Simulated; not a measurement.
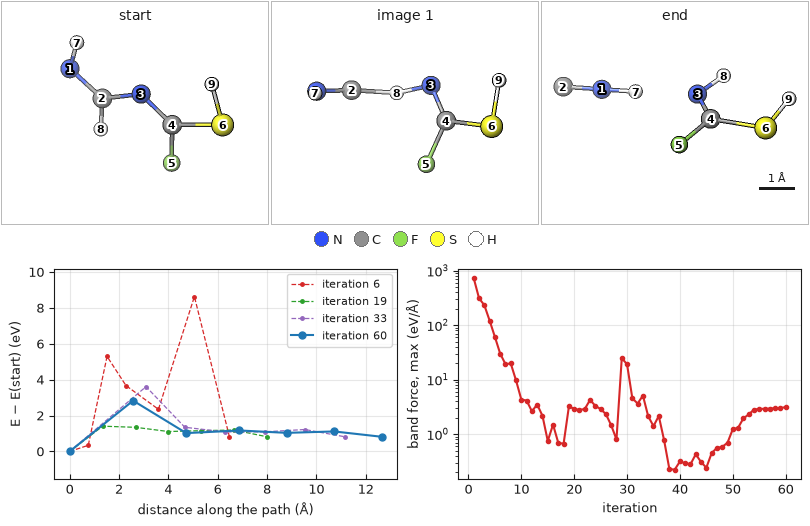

A nudged-elastic-band calculation for C2H3FN2S. Images are numbered from 0 (start) to 6 (end). The plot follows the band through its iterations. A ball-and-stick model, seen at a tilt.

Theory: RKS BHLYP-D4/cc-pVDZ. Run with 5 movable images; climbing image; force threshold 0.05 eV/Å; iteration limit 60; starting path through a guess of the saddle point.

> How did the profile develop, and is the result final?

The result isn't final. The band hadn't converged when the run stopped after 60 iterations. The largest component of the band force went from 730 to 3.1 eV/Å. The barrier read from it is provisional: over the last two iterations the highest image moved from 2.53 eV to 2.83 eV. The first iteration put the highest image at 210.59 eV. The highest point, image 1, lies 2.83 eV above the start and 2.01 eV above the end; the end is at +0.82 eV relative to the start. The profile has 3 maxima (images 1, 3, 5) with a dip at image 2 (+1.02 eV), which on an unconverged band is provisional.

The run took 11 min on 2 threads of Arm Neoverse V2, on a shared host, peak memory 0.24 GiB.
